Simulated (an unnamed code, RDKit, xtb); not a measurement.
# Isomers of C5H10S2, a sample narrowed down, part 2 of 2

Which of a sample of isomers of C5H10S2 is the most stable in the gas at 298.15 K, and what are its properties? The sample is small against all isomers, and the most stable one of this formula need not be in it.

xtb, the unnamed code and PySCF; isolated molecules. The steps go on from the part before.

## (9) The final energy

Single points at CCSD(T)/def2-SVP + MP2/def2-TZVPP - MP2/def2-SVP on the refined geometries decide the order.

c780a, CCSD(T)/def2-SVP:

Input file input.yaml:

```yaml
basis:
  gaussian: {orbitals: def2-SVP}
crystal:
  periodic: [false, false, false]
  atoms:
    - {symbol: C, position_ang: [-1.800884, -0.177039, 1.892196]}
    - {symbol: C, position_ang: [-0.607903, 0.319636, 1.075604]}
    - {symbol: C, position_ang: [-0.601130, 1.856963, 1.030657]}
    - {symbol: C, position_ang: [0.580628, 2.497224, 0.306895]}
    - {symbol: C, position_ang: [-0.628122, -0.327597, -0.313971]}
    - {symbol: S, position_ang: [0.613918, 2.098428, -1.477516]}
    - {symbol: S, position_ang: [0.860367, 0.038749, -1.309079]}
    - {symbol: H, position_ang: [-1.787243, 0.245241, 2.909754]}
    - {symbol: H, position_ang: [-1.798423, -1.275163, 1.981257]}
    - {symbol: H, position_ang: [-2.752561, 0.120515, 1.420111]}
    - {symbol: H, position_ang: [0.325267, -0.010117, 1.572603]}
    - {symbol: H, position_ang: [-1.539588, 2.207956, 0.562002]}
    - {symbol: H, position_ang: [-0.610578, 2.229925, 2.071626]}
    - {symbol: H, position_ang: [0.512915, 3.597715, 0.351214]}
    - {symbol: H, position_ang: [1.545266, 2.195717, 0.749357]}
    - {symbol: H, position_ang: [-1.521264, -0.021533, -0.887123]}
    - {symbol: H, position_ang: [-0.642733, -1.428031, -0.222279]}
correlation: {method: ccsd_t, frozen_orbitals: {S: 5, C: 1, H: 0}}
```

Launch:

```console
$ dft run input.yaml --threads 4 --pin off --max-ram 7830MiB --events-out events.jsonl --progress --plain --runs-dir runs
```

Output, cut to the lines that bear on the results:

```text
Warning: RAYON_NUM_THREADS=4 ignored (pool sized by the plan → 4); use --threads N
Functional definition: HF
  name "HF"
[...]
1575 factors; integrals over basis functions are off by at most 1.5e-3 eV
[...]
mean field -26934.70540448 eV, -989.8321666157 hartree, gradient 2.1e-6 eV, S^2 0.000000; 0 other end points of the search recorded, 0 dependent functions left out
15 core orbitals not correlated: weight in the atoms' cores, before any rotation towards them, 1.000 or more for the frozen orbitals, at most 0.000 for the correlated occupied ones
reference -26934.70540448 eV, -989.8321666157 hartree; 21, 21 occupied and 120, 120 virtual orbitals, 1575 factors
second order -26.41703391 eV of doubles, -0.00000000 eV of singles
cycle   1  -27.79457280 eV  change    -1.4e0 eV  update   1.1e-1
[...]
cycle   9  -28.65717110 eV  change    1.5e-5 eV  update   2.1e-5
perturbative correction -0.98078774 eV, -0.0360432847 hartree
Total energy: -26964.34336333 eV, -990.9213415139 hartree
```

Wall time 37 s (4 threads of Arm Neoverse V2, shared host); peak memory 1.5 GiB.

## (10) c780a at MP2/def2-TZVPP

Edit input.yaml of step 9 so:

```diff
@@ -1,3 +1,3 @@
 basis:
-  gaussian: {orbitals: def2-SVP}
+  gaussian: {orbitals: def2-TZVPP}
 crystal:
@@ -22,2 +22,2 @@
     - {symbol: H, position_ang: [-0.642733, -1.428031, -0.222279]}
-correlation: {method: ccsd_t, frozen_orbitals: {S: 5, C: 1, H: 0}}
+correlation: {method: mp2, frozen_orbitals: {S: 5, C: 1, H: 0}}
```

Launch:

```console
$ dft run input.yaml --threads 4 --pin off --max-ram 7830MiB --events-out events.jsonl --progress --plain --runs-dir runs
```

Output:

```text
Warning: RAYON_NUM_THREADS=4 ignored (pool sized by the plan → 4); use --threads N
[... 2 set-up lines as earlier in the session ...]
  exchange = exact_x
  correlation = 0
2203 factors; integrals over basis functions are off by at most 1.2e-3 eV
mean field evaluation 1: about -26942.8432 eV, gradient 4.0e1 eV
mean field evaluation 2: about -26943.2963 eV, gradient 4.0e1 eV
mean field evaluation 4: about -26947.9989 eV, gradient 5.8e0 eV
mean field evaluation 8: about -26948.1138 eV, gradient 3.4e-1 eV
mean field -26948.11443358 eV, -990.3249393460 hartree, gradient 3.2e-6 eV, S^2 0.000000; 0 other end points of the search recorded, 0 dependent functions left out
15 core orbitals not correlated: weight in the atoms' cores, before any rotation towards them, 1.000 or more for the frozen orbitals, at most 0.000 for the correlated occupied ones
reference -26948.11443358 eV, -990.3249393460 hartree; 21, 21 occupied and 343, 343 virtual orbitals, 2203 factors
second order -33.04022971 eV of doubles, -0.00000000 eV of singles
Total energy: -26981.15466329 eV, -991.5391453924 hartree
```

Wall time 12 s (4 threads of Arm Neoverse V2, shared host); peak memory 1.6 GiB.

## (11) c283a at CCSD(T)/def2-SVP

Input file input.yaml:

```yaml
crystal:
  periodic: [false, false, false]
  atoms:
    - symbol: C
      position_ang: [-0.983999, -0.346699, 1.172865]
    - symbol: C
      position_ang: [0.390489, 0.328999, 1.281223]
    - symbol: C
      position_ang: [0.352727, 1.845868, 1.093935]
    - symbol: C
      position_ang: [-0.220412, 2.260266, -0.257300]
    - symbol: C
      position_ang: [-1.642380, -0.081970, -0.184220]
    - symbol: S
      position_ang: [-2.109132, 0.074680, 2.567621]
    - symbol: S
      position_ang: [-1.940146, 1.688991, -0.502578]
    - symbol: H
      position_ang: [-2.524453, 1.239704, 2.006176]
    - symbol: H
      position_ang: [-0.848086, -1.438072, 1.271063]
    - symbol: H
      position_ang: [1.048247, -0.115746, 0.508355]
    - symbol: H
      position_ang: [0.835661, 0.083671, 2.258398]
    - symbol: H
      position_ang: [-0.242657, 2.300484, 1.904752]
    - symbol: H
      position_ang: [1.376747, 2.249287, 1.185482]
    - symbol: H
      position_ang: [-0.257150, 3.355899, -0.362410]
    - symbol: H
      position_ang: [0.399931, 1.869750, -1.084899]
    - symbol: H
      position_ang: [-1.001161, -0.483105, -0.990630]
    - symbol: H
      position_ang: [-2.624601, -0.573849, -0.249737]
basis:
  gaussian:
    orbitals: def2-SVP
correlation:
  method: ccsd_t
  frozen_orbitals: {S: 5, C: 1, H: 0}
```

Launch:

```console
$ dft run input.yaml --threads 4 --pin off --max-ram 7830MiB --events-out events.jsonl --progress --plain --runs-dir runs
```

Output, cut to the lines that bear on the results:

```text
Warning: RAYON_NUM_THREADS=4 ignored (pool sized by the plan → 4); use --threads N
[... 2 set-up lines as earlier in the session ...]
[...]
1574 factors; integrals over basis functions are off by at most 1.3e-3 eV
[...]
mean field -26934.60771751 eV, -989.8285766856 hartree, gradient 1.5e-6 eV, S^2 0.000000; 0 other end points of the search recorded, 0 dependent functions left out
15 core orbitals not correlated: weight in the atoms' cores, before any rotation towards them, 1.000 or more for the frozen orbitals, at most 0.000 for the correlated occupied ones
reference -26934.60771751 eV, -989.8285766856 hartree; 21, 21 occupied and 120, 120 virtual orbitals, 1574 factors
second order -26.54236335 eV of doubles, -0.00000000 eV of singles
cycle   1  -27.87845779 eV  change    -1.3e0 eV  update   1.1e-1
[...]
cycle   8  -28.74086868 eV  change    7.3e-6 eV  update   3.4e-5
perturbative correction -0.98381482 eV, -0.0361545278 hartree
Total energy: -26964.33240101 eV, -990.9209386562 hartree
```

Run time: 34 s. Hardware: 4 threads of Arm Neoverse V2, shared host; peak memory 1.5 GiB.

## (12) The ranking

Energies in kcal/mol from c780a; G adds the thermal terms to the CCSD(T)/def2-SVP + MP2/def2-TZVPP - MP2/def2-SVP energy. The columns left of the relaxed level are at the tight-binding geometries.

| label | SMILES | spin | GFN2-xTB | HF/STO-3G | r2SCAN-D4/def2-SVP | r2SCAN-D4/def2-SVP, relaxed | HF/def2-SVP | MP2/def2-SVP | CCSD(T)/def2-SVP + MP2/def2-TZVPP - MP2/def2-SVP | G | share at equilibrium | T1 |
| --- | --- | --- | --- | --- | --- | --- | --- | --- | --- | --- | --- | --- |
| c780a | C[C@@H]1CCSSC1 | singlet | 0.0 | 0.0 | 0.0 | 0.0 | 0.0 | 0.0 | 0.0 | 0.0 | 88.9 % | 0.009 |
| c010a | C[C@@H]1SCC[C@H]1S | singlet | 12.5 | 7.0 | 3.2 | 3.5 | 1.9 | -0.1 | 4.2 | 1.3 | 10.2 % | 0.009 |
| c283a | S[C@@H]1CCCSC1 | singlet | 13.4 | 7.6 | 1.1 | 1.5 | 2.3 | -0.6 | 4.4 | 2.7 | 0.9 % | 0.009 |
| c280b | CCC1SCCS1 | singlet | 19.3 | 4.0 | 6.0 | 6.3 | 7.2 | 4.1 | 6.9 | 5.5 | < 0.1 % | 0.009 |
| c398a | C1CSCCSC1 | singlet | 24.6 | 13.1 | 10.5 | 11.2 | 12.6 | 11.0 | 12.5 | 12.3 | < 0.1 % | 0.009 |

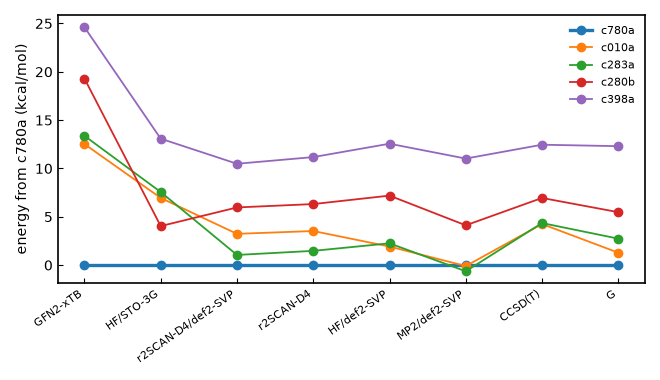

The finalists at each level, measured from c780a.

Lowest found: c780a, `C[C@@H]1CCSSC1`, a singlet. Some bond lengths: C1–C2 1.529 Å, C2–C3 1.538 Å, C3–C4 1.527 Å, C2–C5 1.533 Å, C4–S6 1.829 Å, C5–S7 1.828 Å, S6–S7 2.081 Å, C1–H8 1.102 Å, C1–H9 1.102 Å, C1–H10 1.103 Å, C2–H11 1.107 Å, C3–H12 1.106 Å, C3–H13 1.106 Å, C4–H14 1.103 Å, C4–H15 1.103 Å, C5–H16 1.104 Å. Some angles: C1–C2–C3 110.1°, C1–C2–C5 109.7°, C3–C2–C5 113.3°, C2–C3–C4 115.9°, C3–C4–S6 112.7°, C2–C5–S7 113.5°, C4–S6–S7 98.0°, C5–S7–S6 98.4°, C1–C2–H11 108.7°, C3–C2–H11 107.9°.

```xyz
17

C    -1.8009   -0.1770    1.8922
C    -0.6079    0.3196    1.0756
C    -0.6011    1.8570    1.0307
C     0.5806    2.4972    0.3069
C    -0.6281   -0.3276   -0.3140
S     0.6139    2.0984   -1.4775
S     0.8604    0.0387   -1.3091
H    -1.7872    0.2452    2.9098
H    -1.7984   -1.2752    1.9813
H    -2.7526    0.1205    1.4201
H     0.3253   -0.0101    1.5726
H    -1.5396    2.2080    0.5620
H    -0.6106    2.2299    2.0716
H     0.5129    3.5977    0.3512
H     1.5453    2.1957    0.7494
H    -1.5213   -0.0215   -0.8871
H    -0.6427   -1.4280   -0.2223
```

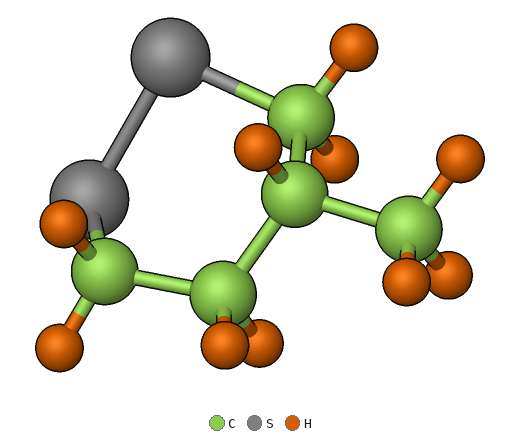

The lowest structure found, seen from a chosen angle (carbon green, sulfur grey, hydrogen orange).

## (13) Summary of results

This closing draws on all 2 parts.

```
                                 quantity                                                                     value
                   lowest structure found                                                   C[C@@H]1CCSSC1, singlet
                            next finalist                     C[C@@H]1SCC[C@H]1S, singlet, 1.3 kcal/mol higher in G
share at equilibrium, among the finalists                                                                    88.9 %
                                   funnel  48 starts, 45 minima at GFN2-xTB, 18 screening runs, 5 relaxed, 5 ranked
```

In words: The lowest structure found is `C[C@@H]1CCSSC1`. Its margin of 1.3 kcal/mol is inside the likely error of CCSD(T)/def2-SVP + MP2/def2-TZVPP - MP2/def2-SVP with harmonic terms (about 1.5 kcal/mol), so the order of the first two is not settled. GFN2-xTB, HF/STO-3G, r2SCAN-D4/def2-SVP, r2SCAN-D4/def2-SVP, relaxed and HF/def2-SVP already put its bonding pattern lowest among the structures in one piece; MP2/def2-SVP favours the singlet S[C@@H]1CCCSC1. 7 minima inside the window were never screened. Lowest found is not proven lowest: the search is finite, and each finalist counts with one conformer. Only 14 drawn patterns were tried, so whole families of isomers are missing, and the result ranks this sample alone. The lowest isomer need not be the one that is made and kept in a bottle, which depends on barriers.
